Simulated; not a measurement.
# O on the Nb(110) surface

O atoms on one face of a Nb(110) slab of four planes, one for every four atoms of the outermost plane. The atoms were relaxed with PBE. Deeper planes are drawn paler.

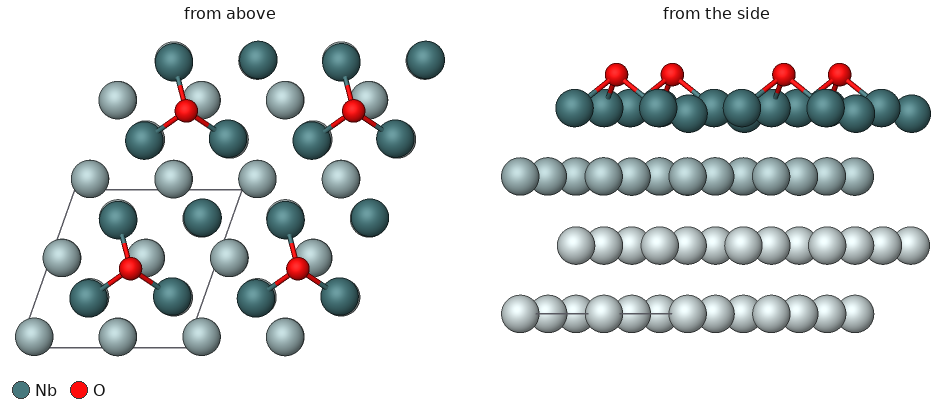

Each O sits in a hollow between three atoms, 1.19 Å above the outermost plane of Nb, with O–Nb distances of 2.06–2.09 Å. Whether another site would be lower in energy isn't told by this run.

Measured cost: 6.2 min on 4 threads of Arm Neoverse V1, shared host (relaxation of atoms and DOS, PBE, Nb16O, 17 atoms, k-mesh 6×6×1, cutoff 420 eV).
